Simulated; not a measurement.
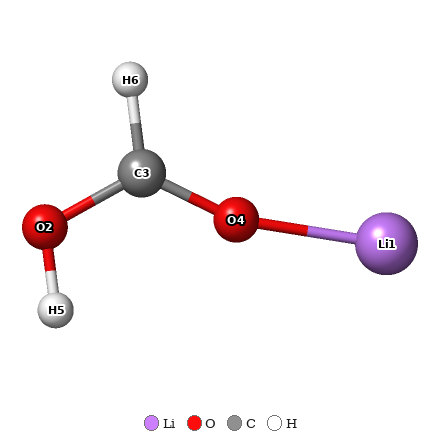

The system is CH2LiO2, charge +1; the picture shows the reference structure. 
- The turn is about an axis along (0.79, 0.61, 0.07) in the frame of the relaxed pair, normal to the line between the partners.
- Coordinates scanned: (1) distance O4···Li1; (2) turn of Li1 about O4.
- The scan uses an 11 × 11 grid. At 18 points there is no value (left out of the scan, as a rule where atoms come close).
- Energies: kJ/mol, counted from the ion and the molecule far apart, frozen as in the relaxed pair, each in its own basis (no counterpoise correction).
- The calculation used RKS PBE0-D4/def2-TZVPD.

Its coordinates:

```json
{"atom": "Li", "x (Å)": "0.0332", "y (Å)": "0.2632", "z (Å)": "-2.5816"}
{"atom": "O", "x (Å)": "0.2462", "y (Å)": "-0.4732", "z (Å)": "1.3197"}
{"atom": "C", "x (Å)": "-0.2303", "y (Å)": "0.2532", "z (Å)": "0.3634"}
{"atom": "O", "x (Å)": "0.0079", "y (Å)": "0.0874", "z (Å)": "-0.8235"}
{"atom": "H", "x (Å)": "0.8257", "y (Å)": "-1.1791", "z (Å)": "0.9852"}
{"atom": "H", "x (Å)": "-0.8827", "y (Å)": "1.0483", "z (Å)": "0.7366"}
```

Range: distance O4···Li1 from 1.484 to 2.884 Å; turn of Li1 about O4 from −120 to 120°.

What will the energy surface look like?

The lowest grid point is at distance O4···Li1 = 1.744 Å, turn of Li1 about O4 = 0°, −172 kJ/mol from the ion and the molecule far apart, frozen as in the relaxed pair, each in its own basis (no counterpoise correction). It is the only kind of minimum in the scanned range. The highest grid point, distance O4···Li1 = 1.484 Å, turn of Li1 about O4 = −120°, lies 452 kJ/mol above the lowest. Round the minimum the valley is somewhat tilted: raising distance O4···Li1 shifts the best value of turn of Li1 about O4 upwards (coupling k₁₂/√(k₁₁k₂₂) about −0.2).

| turn of Li1 about O4 ↓, distance O4···Li1 → | 1.484 | 1.540 | 1.631 | 1.744 | 1.872 | 2.015 | 2.169 | 2.334 | 2.509 | 2.692 | 2.884 |
| --- | --- | --- | --- | --- | --- | --- | --- | --- | --- | --- | --- |
| 120 | – | – | – | – | – | – | – | – | – | – | – |
| 96 | 165 | 126 | 80 | 42 | 16 | −1 | −11 | −16 | −17 | −16 | −14 |
| 72 | −31 | −57 | −85 | −103 | −108 | −105 | −96 | −85 | −75 | −65 | −54 |
| 48 | −82 | −106 | −131 | −146 | −148 | −142 | −130 | −117 | −104 | −91 | −78 |
| 24 | −113 | −135 | −156 | −167 | −166 | −157 | −144 | −129 | −115 | −100 | −87 |
| 0 | −127 | −146 | −164 | −172 | −169 | −159 | −144 | −129 | −115 | −100 | −87 |
| −24 | −124 | −143 | −161 | −168 | −165 | −155 | −140 | −125 | −111 | −96 | −83 |
| −48 | −103 | −124 | −145 | −154 | −153 | −144 | −131 | −117 | −103 | −88 | −75 |
| −72 | −57 | −81 | −105 | −119 | −122 | −116 | −105 | −93 | −81 | −68 | −56 |
| −96 | 32 | 6 | −21 | −38 | −44 | −42 | −36 | −28 | −19 | −14 | −8 |
| −120 | 280 | 267 | – | – | – | – | – | – | – | 228 | 177 |

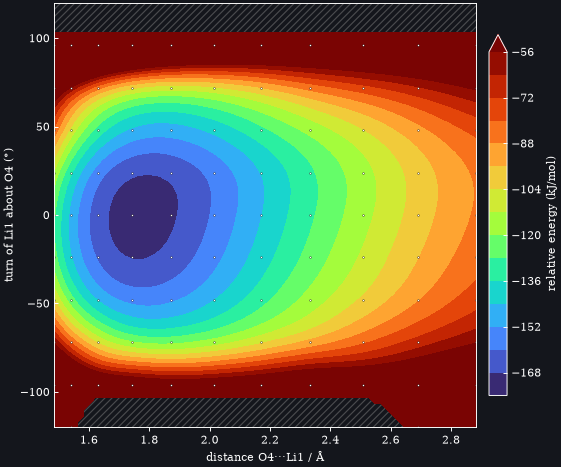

In the figure: filled contours, dots at the grid points, one colour for all values above the top of the scale, hatched blanks where no value was computed. Between grid points the surface is interpolated.

Time for the 103 points that were run: 6.9 min on 1 thread of Arm Neoverse V2, with other jobs on the host.
